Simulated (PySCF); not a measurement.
# acetylethylenimine (C4H7NO): a tour of settings, part 2 of 2

PySCF 2.14.0. Atoms count from 0.

## 5. Shielding tensors: BHandHLYP/6-31G*

The job: settings as JSON, then the geometry in Å.

```
{"job": {"kind": "nmr", "xc": "BHandHLYP", "basis": "6-31G*", "pop": true, "scf": {"max_cycle": 96}}, "charge": 0, "multiplicity": 2}
C     -1.907088    -0.137070     0.059195
C      0.408284     1.342214    -1.210181
O     -0.842251     1.311052    -1.550607
N      0.409213     0.476004     0.126138
C      1.776353     0.358305    -0.259545
C      1.141138    -0.618554     0.666903
H     -1.906953     0.014485     1.135189
H     -1.805407    -1.202968    -0.139974
H     -2.840035     0.216448    -0.369109
H      1.991715     0.054435    -1.277143
H      2.447264     1.108973     0.137114
H      1.360259    -0.566697     1.726373
H      0.920807    -1.616498     0.303231
```

With the program's defaults for keys left out, this is: BHandHLYP/6-31G*.

Log:

```text
RuntimeError: Electron number 46 and spin 1 are not consistent
Note mol.spin = 2S = Nalpha - Nbeta, not 2S+1
```

Wall time 0.03 s (1 thread of Intel Xeon at 2.70GHz, shared host).

Why it failed: Charge and multiplicity don't fit the number of electrons: an even count needs an odd multiplicity, and the reverse. The remedy is to mend the charge or the multiplicity.

## 6. Spin-spin couplings: OPBE/pcseg-1

Settings changed since step 5:

```diff
@@ -1,4 +1,4 @@
-{"job": {"kind": "nmr", "xc": "BHandHLYP", "basis": "6-31G*", "pop": true, "scf": {"max_cycle": 96}}, "charge": 0, "multiplicity": 2}
+{"job": {"kind": "j", "xc": "OPBE", "basis": "pcseg-1", "scf": {"guess": "vsap", "conv": 1e-06}}, "charge": 0, "multiplicity": 1}
 C     -1.907088    -0.137070     0.059195
-C      0.408284     1.342214    -1.210181
+C     -0.749402     0.602572    -0.575493
 O     -0.842251     1.311052    -1.550607
```

Level: OPBE/pcseg-1 indirect spin-spin coupling, non-relativistic, gas phase.

Log:

```text
final grid: 104640 points
cycle   1  E = -280.7666449388  dE =  4.336e+00  |g| = 4.022e+00  |ddm| = 1.740e+01
cycle   2  E = -261.5092966909  dE =  1.926e+01  |g| = 8.978e+00  |ddm| = 1.865e+01
cycle   3  E = -283.2072857109  dE = -2.170e+01  |g| = 3.313e+00  |ddm| = 6.809e+00
cycle   4  E = -282.3441612304  dE =  8.631e-01  |g| = 3.304e+00  |ddm| = 5.969e+00
cycle   5  E = -286.1929000791  dE = -3.849e+00  |g| = 8.716e-01  |ddm| = 5.479e+00
cycle   6  E = -286.3303892115  dE = -1.375e-01  |g| = 4.966e-01  |ddm| = 1.232e+00
cycle   7  E = -286.3857144269  dE = -5.533e-02  |g| = 2.186e-01  |ddm| = 6.215e-01
cycle   8  E = -286.3956243368  dE = -9.910e-03  |g| = 8.080e-02  |ddm| = 2.450e-01
cycle   9  E = -286.3969223249  dE = -1.298e-03  |g| = 3.141e-02  |ddm| = 8.712e-02
cycle  10  E = -286.3971379759  dE = -2.157e-04  |g| = 5.830e-03  |ddm| = 3.214e-02
cycle  11  E = -286.3971440379  dE = -6.062e-06  |g| = 2.816e-03  |ddm| = 6.814e-03
cycle  12  E = -286.3971457864  dE = -1.749e-06  |g| = 3.691e-04  |ddm| = 2.691e-03
cycle  13  E = -286.3971458130  dE = -2.653e-08  |g| = 2.112e-04  |ddm| = 6.619e-04
converged SCF energy = -286.3971458130

Indirect spin-spin couplings (Hz)
  i      j    bonds     total        FC       PSO       DSO        SD
  0 C    1 C    1     55.695    56.776    -1.366     0.286         -
  0 C    2 O    2     -2.246    -3.366     1.080     0.040         -
  0 C    3 N    2    -11.284   -11.421     0.122    -0.012     0.027
  0 C    4 C    3      1.925     2.025    -0.010    -0.090         -
  0 C    5 C    3     -0.341    -0.338    -0.001    -0.002         -
  0 C    6 H    1    124.877   123.334     0.818     0.726         -
  0 C    7 H    1    121.530   119.877     0.924     0.729         -
  0 C    8 H    1    133.158   131.789     0.676     0.693         -
  0 C    9 H    4     -0.505    -0.413     0.170    -0.263         -
  1 C    2 O    1     13.232     1.095    12.254    -0.116         -
  1 C    3 N    1    -13.156   -15.542     2.565    -0.154    -0.025
  1 C    4 C    2     -2.161    -1.814    -0.299    -0.049         -
  1 C    5 C    2     -1.336    -1.033    -0.258    -0.045         -
  1 C    6 H    2     -4.714    -4.668    -0.129     0.083         -
  1 C    7 H    2     -4.527    -4.631    -0.012     0.116         -
  1 C    8 H    2     -4.688    -4.477    -0.262     0.051         -
  1 C    9 H    3      2.872     3.001    -0.108    -0.022         -
  1 C   10 H    3      1.085     1.327     0.142    -0.384         -
  1 C   11 H    3      1.227     1.466     0.124    -0.363         -
  1 C   12 H    3      2.370     2.430    -0.076     0.016         -
  2 O    3 N    2      1.421     2.985    -1.930    -0.010     0.376
  2 O    4 C    3     -0.165    -0.284     0.101     0.018         -
  2 O    5 C    3     -0.381    -0.577     0.133     0.063         -
  2 O    6 H    3     -1.376    -1.850     0.189     0.286         -
  2 O    7 H    3     -1.269    -1.521     0.023     0.229         -
  2 O    8 H    3     -0.233    -0.680     0.421     0.025         -
  2 O    9 H    4     -0.197    -0.251     0.070    -0.017         -
  2 O   10 H    4     -0.163    -0.390     0.099     0.128         -
  2 O   11 H    4     -0.462    -0.668    -0.043     0.250         -
  3 N    4 C    1      0.333    -0.124     0.428    -0.103     0.132
  3 N    5 C    1      1.828     1.460     0.344    -0.104     0.128
  3 N    6 H    3     -0.088    -0.110     0.093    -0.090     0.019
  3 N    7 H    3     -0.497    -0.548     0.020     0.004     0.027
  3 N    8 H    3     -1.988    -2.073    -0.075     0.166    -0.006
  3 N    9 H    2      1.551     1.641    -0.238     0.102     0.045
  3 N   10 H    2     -1.616    -1.506    -0.223     0.082     0.031
  3 N   11 H    2     -2.072    -1.946    -0.232     0.082     0.023
  3 N   12 H    2      1.379     1.480    -0.253     0.105     0.047
  4 C    5 C    1     23.398    23.246    -0.041     0.193         -
  4 C    7 H    4     -0.328    -0.241     0.160    -0.248         -
  4 C    8 H    4      1.172     1.333     0.241    -0.402         -
  4 C    9 H    1    160.188   159.235     0.035     0.918         -
  4 C   10 H    1    166.774   165.859     0.022     0.893         -
  4 C   11 H    2     -2.208    -2.240     0.405    -0.374         -
  4 C   12 H    2     -1.687    -1.713     0.371    -0.344         -
  5 C    7 H    4      0.434     0.395    -0.093     0.131         -
  5 C    8 H    4      0.658     0.775     0.234    -0.350         -
  5 C    9 H    2     -1.644    -1.647     0.354    -0.351         -
  5 C   10 H    2     -1.802    -1.820     0.394    -0.376         -
  5 C   11 H    1    164.289   163.354     0.035     0.900         -
  5 C   12 H    1    156.797   155.783     0.085     0.929         -
  6 H    7 H    2    -15.100   -14.697     2.046    -2.449         -
  6 H    8 H    2    -12.041   -11.473     2.112    -2.680         -
  6 H    9 H    5     -0.215     0.238     0.917    -1.370         -
  6 H   10 H    5     -0.284     0.052     0.690    -1.026         -
  6 H   11 H    5      0.338     0.242    -0.270     0.366         -
  6 H   12 H    5      0.154     0.183     0.071    -0.100         -
  7 H    8 H    2    -13.837   -13.350     2.085    -2.573         -
  7 H   10 H    5      0.176     0.617     0.963    -1.404         -
  7 H   12 H    5      0.378    -0.116    -1.050     1.544         -
  8 H    9 H    5     -0.521    -0.120     0.783    -1.184         -
  8 H   11 H    5     -0.419     0.004     0.882    -1.305         -
  8 H   12 H    5     -0.388    -0.048     0.729    -1.068         -
  9 H   10 H    2     -2.505    -1.756     2.171    -2.920         -
  9 H   11 H    3      0.740     1.679     1.957    -2.896         -
  9 H   12 H    3      3.250     3.341     0.273    -0.363         -
 10 H   11 H    3      2.011     2.124     0.404    -0.517         -
 10 H   12 H    3      0.713     1.647     1.952    -2.886         -
 11 H   12 H    2     -1.301    -0.567     2.149    -2.883         -
```

Wall time 26 s (1 thread of Intel Xeon at 2.70GHz, shared host).

This basis has no tight s functions, so the Fermi-contact terms are rough.

Couplings of 1 Hz or more, nine at most for each number of bonds, with means over like pairs (isotopes 13C, 1H, 15N, 17O):

| pair | bonds | J (Hz) | Fermi contact (Hz) | dihedral (°) |
| --- | --- | --- | --- | --- |
| C4–H9 | 1 | 163.5 | 162.5 | – |
| C5–H11 | 1 | 160.5 | 159.6 | – |
| C0–H6 | 1 | 126.5 | 125.0 | – |
| C0–C1 | 1 | 55.7 | 56.8 | – |
| C4–C5 | 1 | 23.4 | 23.2 | – |
| C1–O2 | 1 | 13.2 | 1.1 | – |
| C1–N3 | 1 | -13.2 | -15.5 | – |
| N3–C5 | 1 | 1.8 | 1.5 | – |
| H6–H7 | 2 | -13.7 | -13.2 | – |
| C0–N3 | 2 | -11.3 | -11.4 | – |
| C1–H6 | 2 | -4.6 | -4.6 | – |
| H9–H10 | 2 | -2.5 | -1.8 | – |
| C0–O2 | 2 | -2.2 | -3.4 | – |
| C1–C4 | 2 | -2.2 | -1.8 | – |
| C4–H11 | 2 | -1.9 | -2.0 | – |
| C5–H9 | 2 | -1.7 | -1.7 | – |
| O2–N3 | 2 | 1.4 | 3.0 | – |
| H9–H12 | 3 | 2.6 | 2.7 | 1 |
| C1–H9 | 3 | 2.0 | 2.2 | – |
| C0–C4 | 3 | 1.9 | 2.0 | 144 |
| C1–H11 | 3 | 1.8 | 1.9 | – |

The spin-dipole term was solved for some atoms only; pairs without it lack that part.

The response was solved for the nuclei of C, H, N alone, so couplings that need other nuclei can be missing.

Quadrupole couplings from the field gradients of the same density:

| atom | isotope | eQq/h (MHz) | η |
| --- | --- | --- | --- |
| O2 | 17O | 9.819 | 0.06 |
| N3 | 14N | -4.310 | 0.75 |

Joined with the shifts from before (BLYP/pcSseg-1, unscaled), the couplings predict the line list below for 500 MHz.

¹H NMR δ 2.25 (m, 2H), 2.17 (m, 2H), 2.02 (s, 3H).

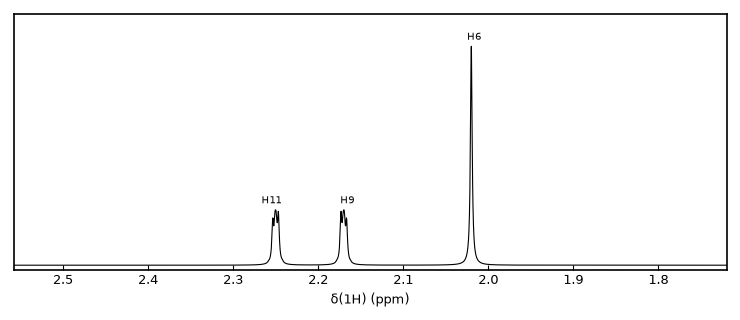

Simulated proton spectrum at 500 MHz, by exact diagonalisation of each spin system; lines 1.2 Hz wide, exchangeable protons uncoupled.

## 7. Side by side: NMR shifts

Shifts (ppm) of some atoms, chosen among heavy atoms and hydrogens apart, means over like atoms, with basis size and wall time:

| run | C1 | C5 | C4 | H11 | H6 | O2 | N3 | functions | time |
| --- | --- | --- | --- | --- | --- | --- | --- | --- | --- |
| BLYP/pcSseg-1 | 171.8 | 26.9 | 25.3 | 2.25 | 2.02 | 486.9 | 109.6 | 137 | 40 s |
| PBE0/cc-pVDZ | 166.1 | 24.5 | 23.2 | 2.10 | 1.84 | 455.6 | 91.3 | 119 | 36 s |

## 8. What came out

What follows sums up all 2 parts.

| quantity | value |
| --- | --- |
| ¹³C shifts against TMS (BLYP/pcSseg-1) | 171.8, 26.9, 25.3, 25.3 ppm |
| ¹H shifts against TMS (BLYP/pcSseg-1, means over atoms taken as alike) | 2.25, 2.17, 2.02 ppm |
| ¹⁷O shifts against H2O (BLYP/pcSseg-1) | 486.9 ppm |
| ¹⁵N shifts against NH3 (BLYP/pcSseg-1) | 109.6 ppm |
| lowest singlet (PBE0/def2-SVPD) | 5.43 eV (228 nm), f = 0.004 |
| brightest single state of those computed | state 3, 7.10 eV, f = 0.060 |
| largest coupling of the table (OPBE/pcseg-1) | ¹J(C,H) C4–H9, 163.5 Hz |
| range of the shift of O2 | 455.6 to 486.9 ppm |
| property runs in this session | 5, of which 1 failed and 0 gave unsound results |

Single values in the summary come from the first run of each kind that ended normally (BLYP/pcSseg-1; PBE0/def2-SVPD; OPBE/pcseg-1), which need not be the best level. At BLYP/pcSseg-1: The widest tensor belongs to O2: span 787 ppm, with a paramagnetic part of -553 ppm. The first singlet state (HOMO→LUMO 0.68, HOMO−1→LUMO 0.19) lies at 5.43 eV and is weak; of the 3 states computed, the strongest absorption comes from state 3 at 7.10 eV (the last computed, so partners may be missing). Of the pairs tabulated at OPBE/pcseg-1, C4–H9 (mean over like pairs) couples most strongly (163.5 Hz; Fermi contact 162.5 Hz). Couplings across rotatable bonds belong to this one conformer; where others are populated, the observed values are averages. Across the 2 runs the shift of O2 moves most, between 455.6 (PBE0/cc-pVDZ) and 486.9 ppm (BLYP/pcSseg-1). Couplings from bases without tight functions are rough.
